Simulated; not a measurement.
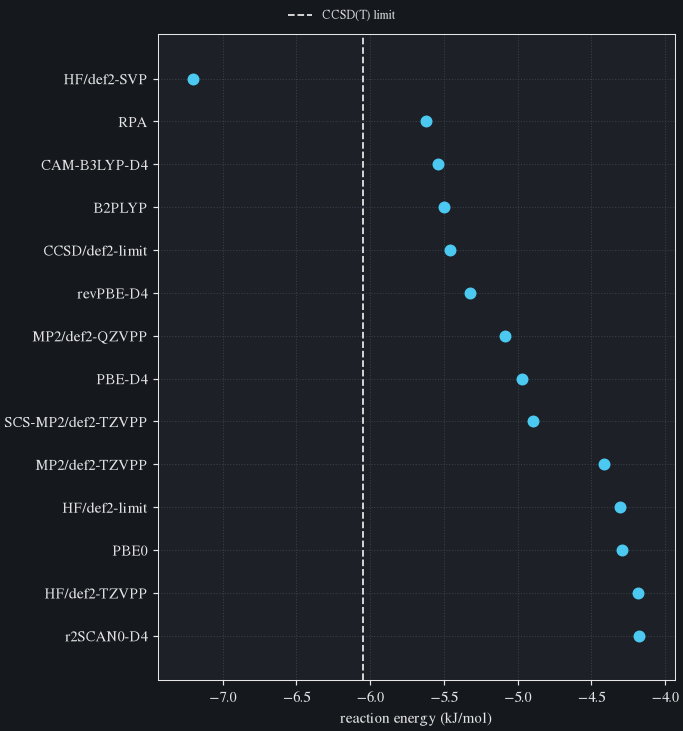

Electronic reaction energy of TiH₃O₃Cl ([OH][Ti]([OH])([OH])[Cl]) + ZrHSCl₂F ([F][Zr]([SH])([Cl])[Cl]) → TiH₄SO₃ ([OH][Ti]([OH])([OH])[SH]) + ZrCl₃F ([F][Zr]([Cl])([Cl])[Cl]) (SMILES in brackets) at several levels (functionals in def2-TZVPP unless a basis is named), isolated molecules at PBE0-D4 triple-zeta geometries, minima by their frequencies, no zero-point or thermal terms. The line is frozen-core CCSD(T) at the basis limit (MP2 extrapolated from triple and quadruple zeta, plus CCSD(T) less MP2 in a smaller set). RPA and B2PLYP hold a correlation term that converges slowly with the basis, so part of the distance to the limit is basis error. No dispersion term is added to B2PLYP and PBE0. The distance of HF/def2-SVP, MP2/def2-QZVPP, SCS-MP2/def2-TZVPP and MP2/def2-TZVPP to the limit includes basis error. Core potentials past Kr.

**What range do the values span, the line included?**

From −7.2 kJ/mol (HF/def2-SVP) to −4.2 kJ/mol (r2SCAN0-D4).

**Give the values.**

```tsv
level	kJ/mol	less CCSD(T) limit
HF/def2-SVP	−7.2	−1.2
RPA	−5.6	0.4
CAM-B3LYP-D4	−5.5	0.5
B2PLYP	−5.5	0.5
CCSD/def2-limit	−5.5	0.6
revPBE-D4	−5.3	0.7
MP2/def2-QZVPP	−5.1	1.0
PBE-D4	−5.0	1.1
SCS-MP2/def2-TZVPP	−4.9	1.1
MP2/def2-TZVPP	−4.4	1.6
HF/def2-limit	−4.3	1.7
PBE0	−4.3	1.8
HF/def2-TZVPP	−4.2	1.9
r2SCAN0-D4	−4.2	1.9
CCSD(T) limit	−6.0	0.0
```

Caveats: no scalar relativity up to krypton; outer-core shells are correlated without core-valence functions, which makes the correlated values less sure.
